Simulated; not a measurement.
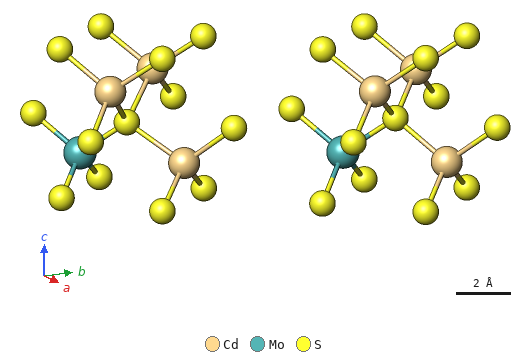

Two geometries of a defect cell of composition Cd$_{31}$MoS$_{32}$ (cell charge +2), drawn at one scale. One is the start of a relaxation, the other its converged end. A ball-and-stick model of the atoms within 4.2 Å of the atom that moves most (axes of the cell of the calculation (origin shifted)), seen slightly off an axis.

Level of theory: DFT, PBEsol, PAW, plane waves. Set-up: plane-wave cutoff 420 eV; k-point mesh 1 × 1 × 1; mesh shifted by (0.25, 0.25, 0.25); collinear spin; atoms relaxed in a fixed cell; force threshold 0.03 eV/Å; at most 80 steps.

Which geometry has the lower energy?

The left one is the relaxed one. The atom that moves furthest is an S atom (0.28 Å along [−1 −1 −1]). By element the largest moves are S 0.28 Å, Cd 0.09 Å, Mo 0.03 Å. The lattice vectors keep their values. Among the contacts that change: Mo–S 2.558 → 2.303 Å, Mo–S 2.531 → 2.302 Å, Cd–S 2.518 → 2.666 Å, Cd–S 2.545 → 2.668 Å. Bond angles that change, for instance: Cd–S–Cd 110.0° → 104.5°, Cd–S–Mo 109.0° → 114.1°, Cd–S–Cd 109.3° → 104.6°. The energy falls by 1.744 eV per cell of the calculation in 4 geometry steps. Largest force component: 1.7 eV/Å at the start, 0.011 eV/Å at the end.

Limits of the set-up: the cell is charged, on a uniform background, and energies carry no finite-size correction.

Time and hardware: the PBEsol relaxation behind this (64 atoms in its input) needed 9.2 s (wall time) on one NVIDIA GB200 GPU, with 8 threads of Arm Neoverse V2. Command: `dft run in.yaml --threads 8 --pin off --max-ram 118750MiB --runs-dir r --events-out ev --progress --plain --backend cuda --devices 0, --max-vram 170GiB`. The host was shared, so the time is rough. The program was a development build.
